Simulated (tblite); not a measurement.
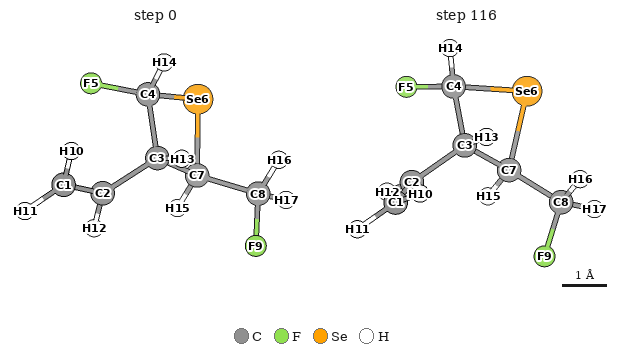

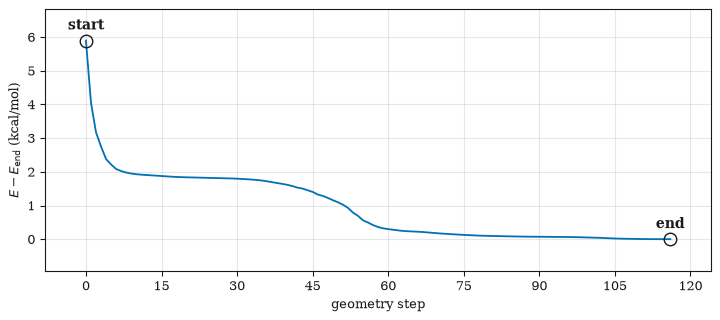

First and last geometry of a relaxation of C6H8F2Se, with the history of the run. Style: ball-and-stick. Shown at a tilt.

Level of theory: tblite 0.8.0, GFN2-xTB geometry optimisation, gas phase. 

### What do the curves and the structures tell?

It converged. After 116 geometry steps the energy has fallen by 5.90 kcal/mol. The atom that moves furthest after the best rigid fit is H10 (1.35 Å). Largest moves by element: H 1.35 Å, F 0.79 Å, C 0.67 Å, Se 0.48 Å. Among the contacts that change: C4–Se6 1.952 → 1.995 Å, C4–F5 1.385 → 1.356 Å, C3–H13 1.113 → 1.094 Å, C2–H12 1.100 → 1.081 Å. Bond angles that change, for instance: F5–C4–H14 112.5° → 107.4°, C3–C2–H12 119.9° → 115.2°, C3–C4–H14 112.9° → 117.1°. Among other motions, torsion angles change about C2–C3 by about 55°, C3–C7 by about 20°.
